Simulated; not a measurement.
**C2H3BO2: single point in a Gaussian basis, by script**

A script is to give a single point in a Gaussian basis; the system is C2H3BO2. SMILES: O=C1BC1O.

Computed with an electronic-structure code through its Python package. Level of theory: B3LYP+D3(BJ)/cc-pVDZ.

## Step 1: Starting point

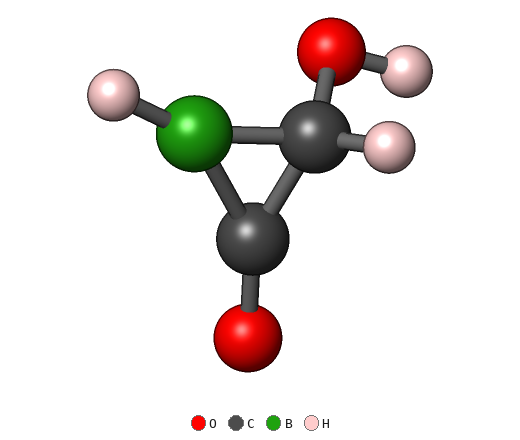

The structure that the script starts from, seen from a chosen angle (oxygen red, carbon dark grey, boron green, hydrogen pink).

The script holds or builds the structure itself.

## Step 2: Script

Contents of energy.py:

```python
# -*- coding: utf-8 -*-
import json

import dft as az
import numpy as np

SETTINGS = {
    'basis_set': 'cc-pVDZ',
    'xc': 'B3LYP',
    'vdw': 'd3bj',
}

c2h3bo2 = (
    az.Crystal.molecule()
    .atom('O', (0.9637, -1.7708, 1.1477))
    .atom('C', (0.5843, -0.6834, 0.5989))
    .atom('B', (0.5195, 0.9795, 0.5167))
    .atom('C', (-0.005, 0.0729, -0.4782))
    .atom('O', (-1.4694, 0.0144, -0.3847))
    .atom('H', (0.8155, 2.0653, 0.9501))
    .atom('H', (0.4021, 0.0008, -1.4827))
    .atom('H', (-1.7185, -0.7358, -0.9236))
)

calc = (
    c2h3bo2.calculation()
    .basis(gaussian=SETTINGS['basis_set'])
    .functional(SETTINGS['xc'], dispersion=SETTINGS['vdw'])
    .forces()
)
done = calc.run(threads=1, backend='cpu')
r = done.report

for key in ('converged', 'free_energy_ev', 'reference_energy_ev', 'n_frozen', 'n_occupied', 'n_virtual'):
    print(f'{key:22s} {r[key]}')

symbols = [site.symbol for site in c2h3bo2.cartesian_sites]
forces = np.array(r['forces_ev_ang'])
print('largest force', round(float(np.linalg.norm(forces, axis=1).max()), 4), 'eV/A, rms', round(float(np.sqrt((forces ** 2).mean())), 4))

charges = r['charge_distribution']
print('dipole moment', round(4.803205 * float(np.linalg.norm(charges['dipole_moment_e_ang'])), 3), 'D')
print('Mulliken:', [(s, round(q, 3)) for s, q in zip(symbols, charges['mulliken_charges_e'])])
with open('c2h3bo2.json', 'w') as handle:
    json.dump({k: r[k] for k in ('free_energy_ev', 'reference_energy_ev', 'n_occupied', 'n_virtual')}, handle, indent=1)
```

## Step 3: The run

Launch:

```console
python energy.py
```

Standard output:

```text
converged              True
free_energy_ev         -6889.117070781192
reference_energy_ev    -6888.888359271014
n_frozen               0
n_occupied             [18, 18]
n_virtual              [67, 67]
largest force 5.7575 eV/A, rms 2.0565
dipole moment 2.971 D
Mulliken: [('O', -0.196), ('C', 0.067), ('B', 0.021), ('C', 0.17), ('O', -0.253), ('H', 0.021), ('H', 0.02), ('H', 0.15)]
```

Run time: 2.5 s. Hardware: 1 thread of Intel Xeon 6975P-C (Granite Rapids), shared host; peak memory 0.21 GiB.

File c2h3bo2.json afterwards:

```json
{
 "free_energy_ev": -6889.117070781192,
 "reference_energy_ev": -6888.888359271014,
 "n_occupied": [
  18,
  18
 ],
 "n_virtual": [
  67,
  67
 ]
}
```

Lines on the test bed's own set-up are left out of the output.

A comment line of the script is reworded here; the code is as run.

## Step 4: The run's own record

The report of the run holds:

```csv
item,value
SCF cycles in all,22
orbitals,85
total energy (eV),-6889.11707
```

## Step 5: The command-line twin

The engine's input of that run, saved to a file, gives the whole log.

Contents of input.yaml:

```yaml
crystal:
  periodic: [false, false, false]
  atoms:
    - { symbol: O, position_ang: [0.9637, -1.7708, 1.1477] }
    - { symbol: C, position_ang: [0.5843, -0.6834, 0.5989] }
    - { symbol: B, position_ang: [0.5195, 0.9795, 0.5167] }
    - { symbol: C, position_ang: [-0.005, 0.0729, -0.4782] }
    - { symbol: O, position_ang: [-1.4694, 0.0144, -0.3847] }
    - { symbol: H, position_ang: [0.8155, 2.0653, 0.9501] }
    - { symbol: H, position_ang: [0.4021, 0.0008, -1.4827] }
    - { symbol: H, position_ang: [-1.7185, -0.7358, -0.9236] }
basis:
  gaussian: { orbitals: cc-pVDZ }
hamiltonian:
  xc: b3lyp
  dispersion: d3bj
output:
  forces: true
```

Launch:

```console
dft run input.yaml --threads 1 --pin off --max-ram 4096MiB --backend cpu --events-out ev --progress --plain --runs-dir out
```

Standard output:

```text
Warning: RAYON_NUM_THREADS=1 ignored (pool sized by the plan → 1); use --threads N
Engine: dft, x86_64-unknown-linux-gnu
Functional definition: B3LYP
  parameter a0 = 0.2
  parameter ax = 0.72
  parameter ac = 0.81
  exchange = (1 - a0 - ax)*slater_x + ax*b88_x + a0*exact_x
  correlation = (1 - ac)*vwn_rpa_c + ac*lyp_c
781 factors; integrals over basis functions are off by at most 1.3e-3 eV
mean field evaluation 1: about -6883.9161 eV, gradient 4.9e1 eV
mean field evaluation 2: about -6878.3434 eV, gradient 7.4e1 eV
mean field evaluation 4: about -6888.6534 eV, gradient 4.9e0 eV
mean field evaluation 8: about -6888.8863 eV, gradient 9.1e-1 eV
mean field evaluation 16: about -6888.8882 eV, gradient 1.3e-3 eV
mean field -6888.88815991 eV, -253.1619704204 hartree, gradient 4.2e-5 eV, S^2 0.000000; 0 other end points of the search recorded, 0 dependent functions left out
the calculation of the forces begins
reference -6888.88835927 eV, -253.1619777470 hartree; 18, 18 occupied and 67, 67 virtual orbitals, 781 factors
Total energy: -6889.11707078 eV, -253.1703827399 hartree
Atom 0 at     0.963700    -1.770800     1.147700 Å, force    -1.708371     3.355629    -2.409013 eV/Å
Atom 1 at     0.584300    -0.683400     0.598900 Å, force     2.858719    -1.693280     3.794289 eV/Å
Atom 2 at     0.519500     0.979500     0.516700 Å, force     2.060029     0.868986     3.886502 eV/Å
Atom 3 at    -0.005000     0.072900    -0.478200 Å, force    -3.597684    -2.483560    -3.746710 eV/Å
Atom 4 at    -1.469400     0.014400    -0.384700 Å, force     0.724419     0.877704    -0.150999 eV/Å
Atom 5 at     0.815500     2.065300     0.950100 Å, force    -0.293705    -0.228007    -0.385069 eV/Å
Atom 6 at     0.402100     0.000800    -1.482700 Å, force     0.206213    -0.007789    -0.772130 eV/Å
Atom 7 at    -1.718500    -0.735800    -0.923600 Å, force    -0.249621    -0.689683    -0.216871 eV/Å
Dipole moment:    -0.120828     0.223135    -0.564112 e Å
```

Wall time 1.9 s (1 thread of Intel Xeon 6975P-C (Granite Rapids), shared host); peak memory 0.15 GiB.

Script and command line differ by 0.000 meV in the energy.

## Step 6: Summary of results

| quantity | value |
| --- | --- |
| total energy | -6889.1171 eV |
| largest force | 5.758 eV/Å |
| dipole moment | 2.97 D |

In words: Forces reach 5.76 eV/Å, so the atoms aren't at rest. What to keep in mind:
- The geometry is a force-field or estimated start, not a minimum of this method, and the basis set is short of its limit.
- Total less reference energy is the dispersion correction.
- b3lyp holds the VWN-RPA fit, as in Gaussian; the form of ORCA and Turbomole is b3lyp5.
